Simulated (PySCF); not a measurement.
# C$_{11}$H$_{21}$FO$_{2}$: NMR shielding calculation

- system: C$_{11}$H$_{21}$FO$_{2}$
- method: GIAO PBE0/6-31G* NMR shielding, non-relativistic, gas phase (PySCF 2.14.0)

The geometry comes from this level: GFN2-xTB. Figures and captions count atoms from 1; the log counts them from 0 in places.

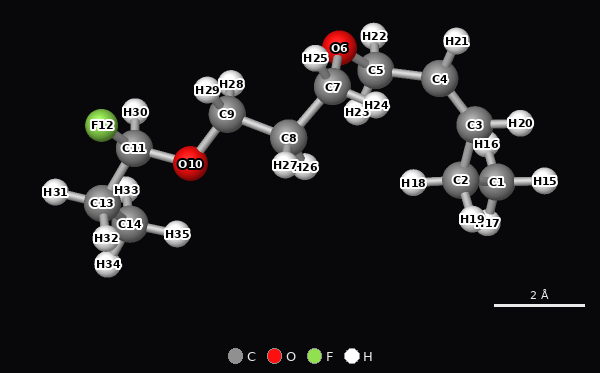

Fig. 1: The structure (ball-and-stick view, seen at a tilt; atoms are numbered from 1 in the order of the input). Bond lengths as drawn: C–C 1.32 to 1.53 Å, C–F 1.40 Å, C–H 1.08 to 1.11 Å and C–O 1.37 to 1.42 Å.

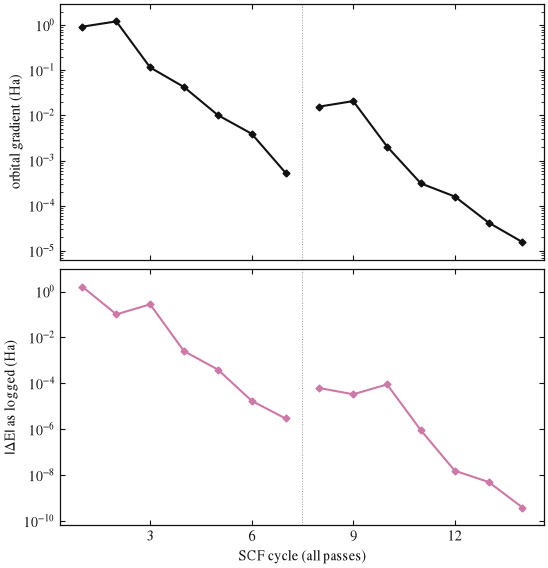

Fig. 2: Convergence of the self-consistent field: orbital gradient and size of the energy change against the SCF cycle. The dotted line marks the change from a coarse to the final integration grid. The first 7 cycles use a coarse grid, the final grid takes over at cycle 8, and the field converges after 14 cycles in all.

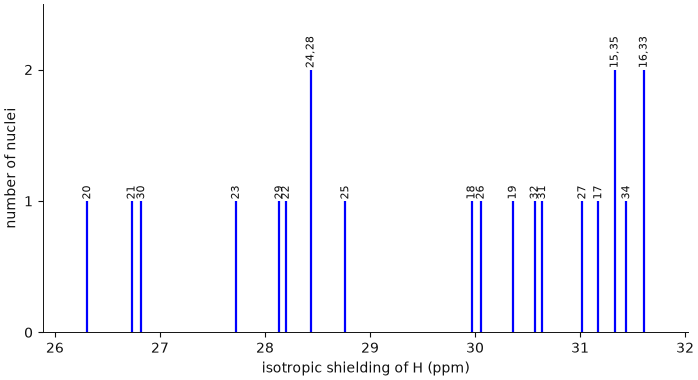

Fig. 3: Isotropic shieldings of the hydrogen nuclei in this fixed geometry, labelled by atom number; shielding grows to the right, so chemical shift grows to the left. The least shielded is H20 (26.3 ppm), the most shielded H33 (31.6 ppm).

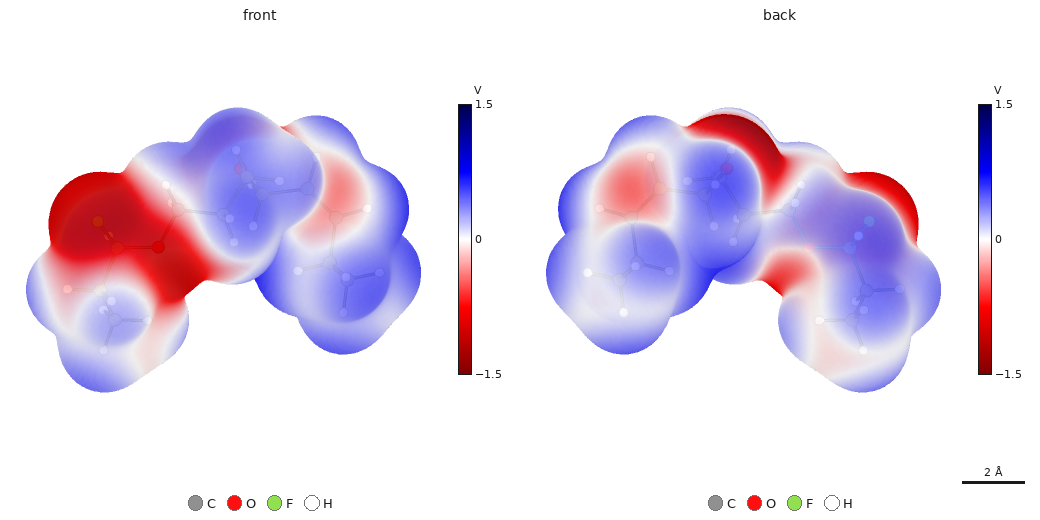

Fig. 4: The electrostatic potential painted on the density surface at 0.001 e/bohr³, seen at a tilt and from behind; red is negative and blue positive. A positive charge is drawn to the negative regions and a negative charge to the positive ones. Its dipole moment is 2.52 D.

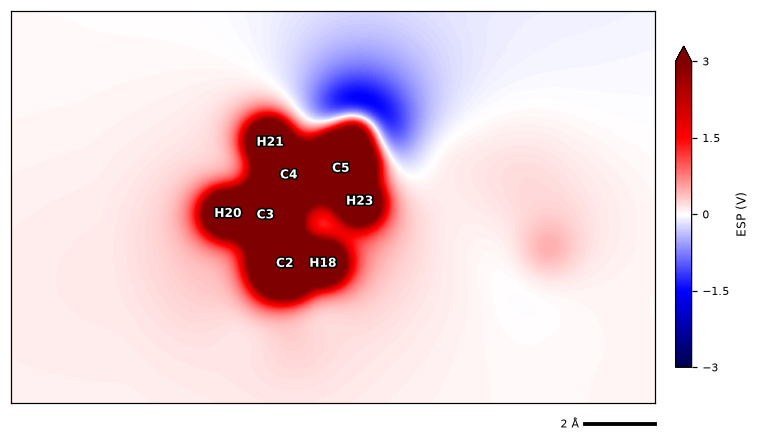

Fig. 5: Electrostatic potential on the plane of atoms C5, C4 and H21.

These pictures come from the run below.

The input
```
{"job": {"xc": "PBE0", "basis": "6-31G*", "kind": "nmr", "pop": true}, "charge": 0, "multiplicity": 1}
C     -4.476207     1.976802     0.370393
C     -3.553019     0.811041     0.727663
C     -3.835295    -0.369031    -0.148207
C     -3.058323    -0.887201    -1.087354
C     -1.680771    -0.441638    -1.486616
O     -0.788963    -1.531849    -1.650289
C     -0.507956    -2.248529    -0.469019
C      0.479174    -1.540042     0.464981
C      1.798656    -1.264072    -0.242590
O      2.619764    -0.484401     0.618621
C      3.819945    -0.108714     0.082307
F      4.634357    -1.230748    -0.076973
C      4.520979     0.875403     1.009244
C      3.801970     2.216943     1.029409
H     -5.518319     1.685551     0.480935
H     -4.313283     2.283343    -0.660300
H     -4.284226     2.826808     1.020838
H     -2.515853     1.132388     0.635840
H     -3.728924     0.526131     1.768909
H     -4.815383    -0.804531     0.005509
H     -3.407323    -1.740245    -1.655697
H     -1.723031     0.022987    -2.478102
H     -1.271804     0.290646    -0.780936
H     -1.437025    -2.461104     0.077513
H     -0.074212    -3.192498    -0.810090
H      0.063900    -0.593065     0.812319
H      0.655202    -2.167374     1.338324
H      1.615805    -0.713259    -1.176219
H      2.304235    -2.205739    -0.489750
H      3.710915     0.295371    -0.942742
H      5.549305     0.991153     0.664173
H      4.533632     0.437194     2.007785
H      3.805400     2.669831     0.040256
H      4.293719     2.894525     1.722034
H      2.771526     2.080480     1.346272
```

The first line tells a small driver script what to run in PySCF; the rest is the geometry in Å.

Command:
```bash
OMP_NUM_THREADS=1 python <driver script> task.json out
```

Output
```
coarse grid: 28224 points
cycle   1  E = -681.2059595767  dE =  1.612e+00  |g| = 9.331e-01  |ddm| = 5.117e+00
cycle   2  E = -681.1041021547  dE =  1.019e-01  |g| = 1.221e+00  |ddm| = 1.860e+00
cycle   3  E = -681.3808610939  dE = -2.768e-01  |g| = 1.162e-01  |ddm| = 1.105e+00
cycle   4  E = -681.3834027165  dE = -2.542e-03  |g| = 4.272e-02  |ddm| = 1.325e-01
cycle   5  E = -681.3838045815  dE = -4.019e-04  |g| = 1.020e-02  |ddm| = 4.540e-02
cycle   6  E = -681.3838220197  dE = -1.744e-05  |g| = 3.933e-03  |ddm| = 1.097e-02
cycle   7  E = -681.3838249926  dE = -2.973e-06  |g| = 5.364e-04  |ddm| = 3.412e-03
final grid: 270120 points
cycle   8  E = -681.2774874730  dE = -6.279e-05  |g| = 1.576e-02  |ddm| = 3.665e-02
cycle   9  E = -681.2774537267  dE =  3.375e-05  |g| = 2.086e-02  |ddm| = 3.032e-02
cycle  10  E = -681.2775437426  dE = -9.002e-05  |g| = 2.050e-03  |ddm| = 1.704e-02
cycle  11  E = -681.2775446502  dE = -9.076e-07  |g| = 3.112e-04  |ddm| = 2.264e-03
cycle  12  E = -681.2775446660  dE = -1.584e-08  |g| = 1.598e-04  |ddm| = 4.091e-04
cycle  13  E = -681.2775446711  dE = -5.105e-09  |g| = 4.212e-05  |ddm| = 1.677e-04
cycle  14  E = -681.2775446715  dE = -3.959e-10  |g| = 1.557e-05  |ddm| = 5.086e-05
converged SCF energy = -681.2775446715

GIAO shielding tensors (ppm)
atom      isotropic    diamagn.    paramagn.     s11        s22        s33       span
  0 C      180.191     244.357     -64.166    170.246    175.665    194.662     24.416
  1 C      172.229     251.097     -78.868    159.541    175.972    181.173     21.633
  2 C       64.500     248.498    -183.998    -39.199     69.297    163.402    202.602
  3 C       74.031     253.585    -179.554    -15.558     81.439    156.213    171.771
  4 C      136.253     249.660    -113.407    106.037    128.145    174.578     68.541
  5 O      311.686     391.028     -79.342    288.374    307.169    339.514     51.140
  6 C      136.025     242.641    -106.616    105.290    128.203    174.582     69.292
  7 C      169.135     249.897     -80.762    149.309    171.486    186.609     37.300
  8 C      129.531     246.483    -116.952     96.334    114.748    177.510     81.176
  9 O      251.516     396.871    -145.355    203.227    259.308    292.012     88.785
 10 C       84.478     241.027    -156.549     61.732     89.148    102.554     40.822
 11 F      332.587     466.434    -133.847    252.295    368.822    376.645    124.350
 12 C      165.498     244.878     -79.380    150.337    163.774    182.382     32.045
 13 C      185.356     250.502     -65.146    178.626    182.392    195.049     16.423
 14 H       31.329      27.894       3.435     27.250     29.391     37.345     10.095
 15 H       31.606      28.399       3.207     27.298     30.871     36.648      9.350
 16 H       31.174      28.415       2.760     26.878     28.864     37.781     10.902
 17 H       29.967      35.285      -5.318     24.703     29.747     35.452     10.749
 18 H       30.360      32.886      -2.526     26.434     29.130     35.517      9.083
 19 H       26.309      27.108      -0.799     24.508     25.776     28.641      4.133
 20 H       26.731      28.096      -1.364     24.172     27.019     29.002      4.831
 21 H       28.199      32.009      -3.810     23.335     28.385     32.878      9.542
 22 H       27.724      35.668      -7.944     22.767     27.598     32.807     10.040
 23 H       28.432      31.537      -3.105     23.698     29.868     31.730      8.032
 24 H       28.766      30.787      -2.021     23.602     28.816     33.880     10.278
 25 H       30.055      34.754      -4.699     25.329     31.105     33.731      8.402
 26 H       31.023      32.961      -1.939     26.471     30.564     36.033      9.562
 27 H       28.437      33.071      -4.634     23.428     28.425     33.460     10.032
 28 H       28.138      31.946      -3.808     22.497     30.169     31.749      9.252
 29 H       26.823      30.545      -3.722     25.638     26.618     28.214      2.576
 30 H       30.640      27.878       2.762     25.795     30.084     36.041     10.246
 31 H       30.568      29.053       1.515     27.348     29.831     34.525      7.177
 32 H       31.610      31.129       0.481     28.155     29.398     37.277      9.122
 33 H       31.442      29.541       1.901     27.035     28.840     38.450     11.416
 34 H       31.332      32.083      -0.750     26.079     31.537     36.381     10.302
```

Summary

| quantity | value |
| --- | --- |
| outcome | converged |
| total energy | −681.277545 hartree |
| HOMO | −7.09 eV |
| LUMO | 0.63 eV |
| dipole moment | 2.52 D |
| isotropic shielding, C | 64.5 to 185.4 ppm |
| isotropic shielding, O | 251.5 to 311.7 ppm |
| isotropic shielding, F | 332.6 ppm |
| isotropic shielding, H | 26.3 to 31.6 ppm |
| hardware | 1 CPU thread, shared host |
| wall time | 75 s |
| peak memory | 1.3 GiB |

Hardware: one thread of Intel Xeon 6985P-C. The machine was shared with other jobs.
